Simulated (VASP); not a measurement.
# MgH2 in VASP: how settings move the PBE single point

The PBE single point of fluorite MgH2 is repeated with altered inputs. Which of them can be trusted? This is a trial cell built on a prototype, not taken from a measured structure, and it needn't be the compound's ground state.

Program: VASP 6.6.1. PAW datasets, plane waves. (Calculated; spin-unpolarised; the phase may be known or hypothetical.)

## (1) The system as given

The cell comes from an earlier relaxation with r2SCAN in another program.

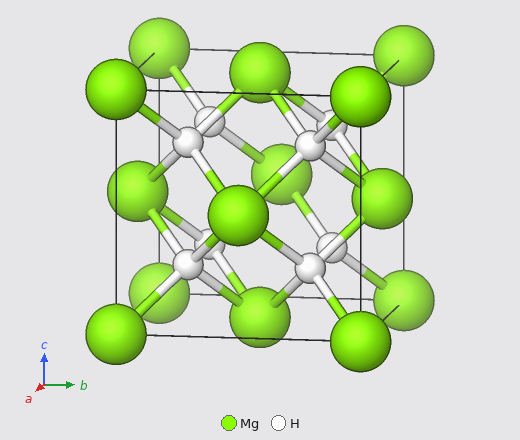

The structure, slightly off an axis: magnesium green, hydrogen white. The conventional cell is drawn.

As a file:

```
CELL_PARAMETERS angstrom
0.00000 2.36496 2.36496
2.36496 0.00000 2.36496
2.36496 2.36496 0.00000
ATOMIC_POSITIONS crystal
Mg 0.00000 0.00000 0.00000
H 0.25000 0.25000 0.25000
H 0.75000 0.75000 0.75000
```

## (2) The reference run

The input, INCAR:

```
ENCUT = 520.000000
SIGMA = 0.020000
EDIFF = 1.00e-07
GGA = PE
PREC = Accurate
IBRION = -1
ISIF = 2
ISMEAR = -1
NBANDS = 9
NELM = 120
NSW = 0
LASPH = .TRUE.
LCHARG = .FALSE.
LWAVE = .FALSE.
LREAL = .FALSE.
```

The input, KPOINTS:

```
KPOINTS created by Atomic Simulation Environment
0
Gamma
10 10 10
0 0 0
```

The input, POSCAR:

```
Mg H
 1.0000000000000000
    -0.0000000000000000    2.3649613291016132    2.3649613291016132
     2.3649613291016132   -0.0000000000000000    2.3649613291016132
     2.3649613291016132    2.3649613291016132   -0.0000000000000000
 Mg  H
   1   2
Cartesian
 -0.0000000000000000  0.0000000000000000  0.0000000000000000
  1.1824806645508066  1.1824806645508066  1.1824806645508066
  3.5474419936524195  3.5474419936524200  3.5474419936524200
```

A file KPOINTS_OPT adds named points for the levels; it doesn't enter the self-consistent loop.

Potentials: the recommended PBE PAW datasets, 4 valence electrons.

On the command line:

```
$ mpirun -np 1 vasp_std
```

The closing lines of the self-consistent loop in OSZICAR:

```text
DAV:  10    -0.849662430382E+01   -0.19365E-04   -0.36810E-05   948   0.308E-02    0.117E-02
DAV:  11    -0.849662297447E+01    0.13294E-05   -0.52897E-06  1020   0.829E-03    0.194E-03
DAV:  12    -0.849662290116E+01    0.73313E-07   -0.16136E-07   990   0.244E-03
   1 F= -.84966229E+01 E0= -.84965845E+01  d E =-.767896E-04
```

Wall time 16 s (1 MPI rank of Intel Xeon Platinum 8488C, shared host); peak memory 0.16 GiB.

Values of the reference: energy (σ→0) -8.4966 eV, pressure 0.74 GPa, gap on the mesh -1.33 eV.

## (3) Altered input 1

Changes to INCAR since step 2:

```diff
@@ -9,3 +9,2 @@
 NBANDS = 9
-NELM = 120
 NSW = 0
@@ -14,2 +13,3 @@
 LWAVE = .FALSE.
-LREAL = .FALSE.
+LREAL = Auto
+NELM = 73
```

KPOINTS is that of step 2.

POSCAR is that of step 2.

On the command line:

```
$ mpirun -np 1 vasp_std
```

Printed to the terminal (iteration lines stand in OSZICAR):

```text
POSCAR found type information on POSCAR MgH
 POSCAR found :  2 types and       3 ions
 -----------------------------------------------------------------------------
|                                                                             |
|                                                                             |
|     You have a (more or less) 'small supercell' and for smaller cells       |
|     it is recommended to use the reciprocal-space projection scheme!        |
|     The real-space optimization is not efficient for small cells and it     |
|     is also less accurate ...                                               |
|     Therefore, set LREAL=.FALSE. in the INCAR file.                         |
|                                                                             |
 -----------------------------------------------------------------------------

 LDA part: xc-table for (Slater+PW92), standard interpolation
 POSCAR, INCAR and KPOINTS ok, starting setup
 FFT: planning ... GRIDC
 FFT: planning ... GRID_SOFT
 FFT: planning ... GRID
 WAVECAR not read
 entering main loop
```

OSZICAR:

```text
N       E                     dE             d eps       ncg     rms          rms(c)
DAV:   1    -0.322719018042E+01   -0.32272E+01   -0.17076E+03   886   0.330E+02
DAV:   2    -0.904337251398E+01   -0.58162E+01   -0.53703E+01  1183   0.431E+01
DAV:   3    -0.916631648007E+01   -0.12294E+00   -0.12286E+00  1041   0.618E+00
DAV:   4    -0.916653739610E+01   -0.22092E-03   -0.22091E-03  1215   0.243E-01
DAV:   5    -0.916653793317E+01   -0.53707E-06   -0.53716E-06  1016   0.964E-03    0.470E+00
DAV:   6    -0.866472293631E+01    0.50181E+00   -0.34072E-01   882   0.227E+00    0.238E+00
DAV:   7    -0.849279146935E+01    0.17193E+00   -0.45270E-01   903   0.287E+00    0.372E-01
DAV:   8    -0.849661301538E+01   -0.38215E-02   -0.86820E-03   979   0.492E-01    0.598E-02
DAV:   9    -0.849655554499E+01    0.57470E-04   -0.27521E-04   995   0.772E-02    0.144E-02
DAV:  10    -0.849657490417E+01   -0.19359E-04   -0.36775E-05   956   0.308E-02    0.117E-02
DAV:  11    -0.849657358202E+01    0.13221E-05   -0.52707E-06  1020   0.827E-03    0.194E-03
DAV:  12    -0.849657350872E+01    0.73303E-07   -0.16113E-07   990   0.244E-03
   1 F= -.84965735E+01 E0= -.84965351E+01  d E =-.768827E-04
```

From OUTCAR:

```text
k-points           NKPTS =     47   k-points in BZ     NKDIM =     47   number of bands    NBANDS=      9

   NELECT =       4.0000    total number of electrons

   dimension x,y,z NGX =    28 NGY =   28 NGZ =   28
   dimension x,y,z NGXF=    56 NGYF=   56 NGZF=   56

  energy-cutoff  :      520.00
  volume of cell :       26.45
      direct lattice vectors                 reciprocal lattice vectors
     0.000000000  2.364961329  2.364961329    -0.211419947  0.211419947  0.211419947
     2.364961329  0.000000000  2.364961329     0.211419947 -0.211419947  0.211419947
     2.364961329  2.364961329  0.000000000     0.211419947  0.211419947 -0.211419947

 k-points in reciprocal lattice and weights: KPOINTS created by Atomic Simulation Env
   0.00000000  0.00000000  0.00000000       0.001
   0.10000000  0.00000000  0.00000000       0.008
   0.20000000  0.00000000  0.00000000       0.008
   0.30000000  0.00000000  0.00000000       0.008
   0.40000000  0.00000000  0.00000000       0.008
   0.50000000  0.00000000  0.00000000       0.004
   0.10000000  0.10000000  0.00000000       0.006
   0.20000000  0.10000000  0.00000000       0.024
[... 39 more k-points ...]

 E-fermi :   3.0923

 k-point     1 :       0.0000    0.0000    0.0000
  band No.  band energies     occupation
      1      -7.0037      2.00000
      2       4.0391      0.00000
      3      12.4800      0.00000
      4      12.4800      0.00000
      5      12.4800      0.00000
      6      15.1565      0.00000
      7      15.1565      0.00000
      8      15.1565      0.00000
      9      15.9142      0.00000

 k-point     2 :       0.1000    0.0000    0.0000
  band No.  band energies     occupation
      1      -6.8183      2.00000
      2       3.6144      0.00000
      3      11.6220      0.00000
      4      12.2247      0.00000
      5      12.2247      0.00000
      6      15.0903      0.00000
      7      15.7264      0.00000
      8      15.7264      0.00000
      9      16.2478      0.00000

 k-point     3 :       0.2000    0.0000    0.0000
  band No.  band energies     occupation
      1      -6.2677      2.00000
      2       2.4476      2.00000
      3      10.5185      0.00000
      4      11.8454      0.00000
      5      11.8454      0.00000
      6      13.6284      0.00000
      7      15.6365      0.00000
      8      15.6365      0.00000
      9      17.3547      0.00000

 k-point     4 :       0.3000    0.0000    0.0000
  band No.  band energies     occupation
      1      -5.3673      2.00000
      2       0.8229      2.00000
      3       9.8953      0.00000
      4      11.6719      0.00000
      5      11.6719      0.00000
      6      12.2126      0.00000
      7      14.1969      0.00000
      8      14.1969      0.00000
      9      19.2143      0.00000

 k-point     5 :       0.4000    0.0000    0.0000
  band No.  band energies     occupation
      1      -4.1457      2.00000
      2      -0.9481      2.00000
      3       9.7778      0.00000
      4      11.0804      0.00000
      5      11.7955      0.00000
      6      11.7955      0.00000
      7      13.0585      0.00000
      8      13.0585      0.00000
      9      21.4209      0.00000

[... the tables of k-points 6 to 47 left out ...]

  Total        0.1237095      0.1237095      0.1237095     -0.0000000     -0.0000000      0.0000000
  in kB        7.4922392      7.4922392      7.4922392     -0.0000000     -0.0000000      0.0000000
  external PRESSURE =       7.4922392 kB  Pullay stress =       0.0000000 kB

 POSITION                                       TOTAL-FORCE (eV/Angst)
 -----------------------------------------------------------------------------------
      0.00000      0.00000      0.00000        -0.000000      0.000000     -0.000000
      1.18248      1.18248      1.18248         0.000000      0.000000      0.000000
      3.54744      3.54744      3.54744        -0.000000     -0.000000     -0.000000
 -----------------------------------------------------------------------------------
    total drift:                                0.000000      0.000000      0.000000

  FREE ENERGIE OF THE ION-ELECTRON SYSTEM (eV)
  ---------------------------------------------------
  free  energy   TOTEN  =        -8.4965735087 eV

  energy  without entropy=       -8.4964966260  energy(sigma->0) =       -8.49653507
```

It took 23 s on 1 MPI rank of Intel Xeon Platinum 8488C, shared host; peak memory 0.16 GiB.

Changed: LREAL = Auto, NELM = 73. The run ends normally. Against the reference the energy moves by less than 0.1 meV/atom.

[end of part 1 of 2]
